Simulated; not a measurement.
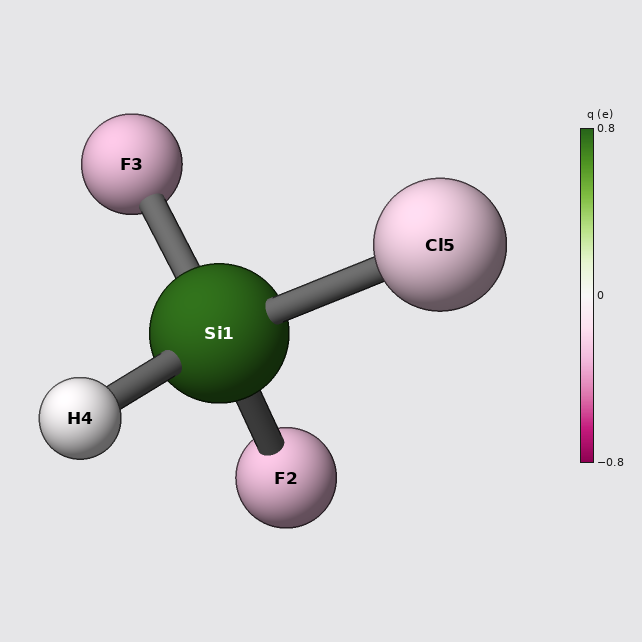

Atoms are coloured by their Mulliken charges. The computed structure is the end point of a PBE0-D4/def2-TZVP optimisation. Method: RKS PBE0-D4/def2-TZVP.

List the Mulliken charges.

```
atom  value (e)
 Si1       0.76
  F2      −0.27
  F3      −0.27
  H4      −0.02
 Cl5      −0.20
```

Mulliken values depend strongly on the basis set and can even reverse the polarity of a bond.

Cost: the PBE0-D4/def2-TZVP vibrational analysis behind this (5 atoms in its input) took 25 s (wall time) on 4 threads of Arm Neoverse V1. The host was shared, and the program was a development build.
